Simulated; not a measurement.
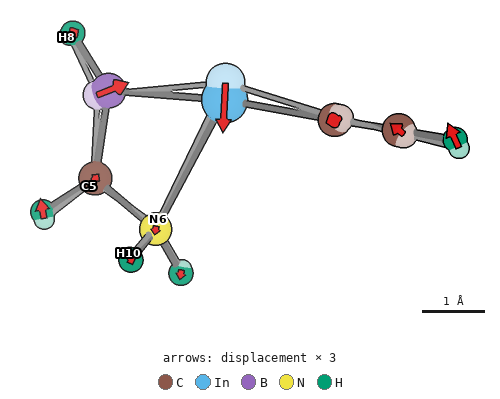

This is a relaxation of C$_{3}$H$_{5}$BInN. The starting structure is drawn faded, the final one solid; red arrows show the displacements, magnified 3 times. The two geometries are superimposed by the best rigid fit.

A ball-and-stick model, seen at a tilt.

The run was meant to prepare an end point of a later path (hydrogen shift) calculation, from a guessed geometry; whether the relaxed structure still is that end point isn't judged here.

All numbers below come from RKS PBE0-D4/def2-SVP.

The input:
```yaml
crystal:
  periodic: [false, false, false]
  atoms:
    - { symbol: C, position_ang: [0.62117, 1.36851, -3.49871] }
    - { symbol: C, position_ang: [0.09398, 1.14304, -2.43335] }
    - { symbol: In, position_ang: [-1.0287, 0.67485, -0.53021] }
    - { symbol: B, position_ang: [-1.53426, -0.23272, 1.67011] }
    - { symbol: C, position_ang: [-0.24291, -0.77492, 1.84392] }
    - { symbol: "N", position_ang: [0.79257, -0.63359, 0.82003] }
    - { symbol: H, position_ang: [1.09447, 1.56565, -4.42538] }
    - { symbol: H, position_ang: [-2.60199, -0.05959, 2.08284] }
    - { symbol: H, position_ang: [0.07784, -1.32691, 2.72973] }
    - { symbol: H, position_ang: [1.61066, -0.16935, 1.21545] }
    - { symbol: H, position_ang: [1.11718, -1.55496, 0.52556] }
basis:
  gaussian: { orbitals: def2-SVP }
hamiltonian:
  xc: pbe0
  dispersion: d4
relax:
  f_tol: 0.02
  max_steps: 50
output:
  orbitals: {}
```

Command:
```bash
dft run input.yaml --threads 2 --pin off --max-ram 3072MiB --backend cpu --events-out ev --progress --plain --runs-dir out
```

Describe the change and its energy.

Answer. The energy falls by 0.390 eV in 5 accepted moves (6 points after the start). Largest force component: 2.1 eV/Å at the start, 0.018 eV/Å at the end. The line search rejected the trial step at point 2 of the run, counted from 0. The largest move after the best rigid fit is that of In3, 0.28 Å. By element the largest moves are In 0.28 Å, B 0.21 Å, H 0.16 Å, C 0.13 Å, N 0.05 Å. Some distances before and after: In3–B4 2.433 → 2.206 Å, In3–N6 2.618 → 2.414 Å, C2–In3 2.259 → 2.117 Å, B4–H8 1.158 → 1.201 Å. Bond angles that change, for instance: In3–B4–H8 117.3° → 132.1°, C2–In3–B4 160.5° → 175.0°, C5–B4–H8 149.0° → 136.3°. Cost: 32 s on 2 threads of AMD EPYC 7B13 (Zen 3) (shared host), peak memory 0.33 GiB.
